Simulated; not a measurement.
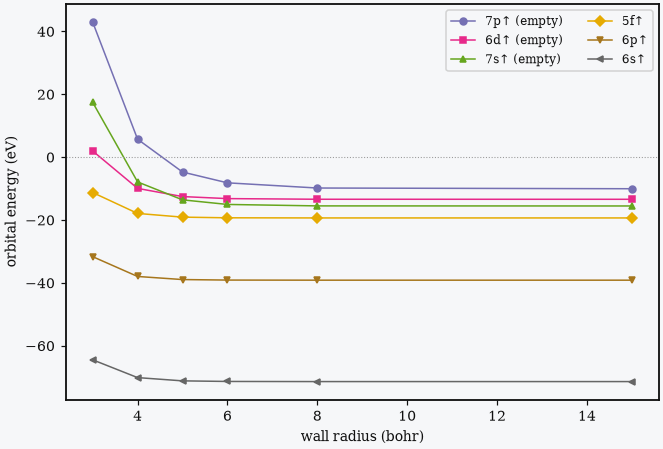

The Cf²⁺ ion in the configuration [Rn] 5f10 (high spin). It is put inside a hard spherical wall of varying radius. The calculation used the in-house radial solver at this level: scalar-relativistic Kohn-Sham, PBE, spin-polarised, spherical densities, finite nucleus. The plot shows the outer orbital energies (spin up).

**How do the levels move, and do any cross?**

The levels rise as the wall closes in: 7p↑ goes from −10.0 eV at 15 bohr to 43.0 eV at 3 bohr and passes zero between 5 and 4 bohr. On compression 6d↑ drops below 7s↑ between 5 and 4 bohr; the level of higher l rises less. The fastest to rise is 7p↑ (by 53.0 eV), the slowest 6s↑ (by 6.93 eV): the wall presses hardest on the most extended orbitals.

Run times: 6 timed runs behind this took 0.32 to 0.39 s of wall time each (median 0.35 s), on one thread (processor not recorded).
